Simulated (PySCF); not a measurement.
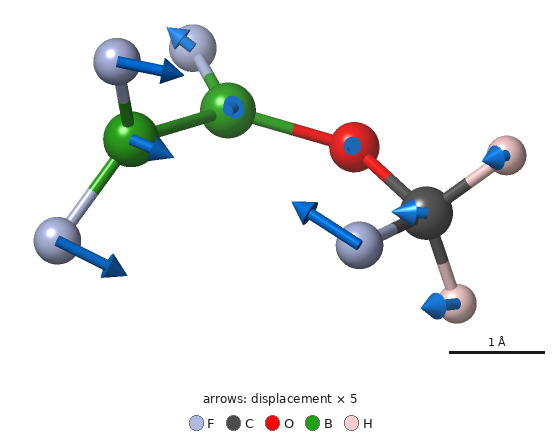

A relaxation of CH₂B₂F₄O. The starting structure is drawn; blue arrows show the displacements, magnified 5 times. The two geometries are superimposed by the best rigid fit.

A ball-and-stick model, seen from a free direction.

The start comes from GFN2-xTB. Its atoms were then displaced at random by about 0.01 Å.

Computed with PBE0-D3(BJ)/def2-SVP geometry optimisation, gas phase in PySCF 2.14.0, density-fitted response routines. 

Atoms of which element are displaced furthest, and by how much?

Fluorine: up to 0.18 Å, against 0.11 Å for hydrogen.

Describe the change and its energy.

The atom that moves furthest after the best rigid fit is an F atom (0.18 Å). Largest moves by element: F 0.18 Å, H 0.11 Å, B 0.10 Å, C 0.08 Å, O 0.04 Å. Near-neighbour distances that change, for instance: B–O 1.395 → 1.357 Å, C–F 1.403 → 1.370 Å, B–B 1.688 → 1.716 Å, C–H 1.088 → 1.102 Å. Among the angles between lasting bonds that change: O–B–F 109.5° → 114.6°, F–B–F 111.3° → 116.3°, O–B–B 126.8° → 122.5°. After 9 geometry steps the energy has fallen by 3.54 kcal/mol.

Run time: the PBE0-D3(BJ)/def2-SVP geometry optimisation behind this (10 atoms in its input) took 59 s of wall time on one thread of Arm Neoverse V1, with a peak memory of 0.5 GiB. The host was shared with other jobs.
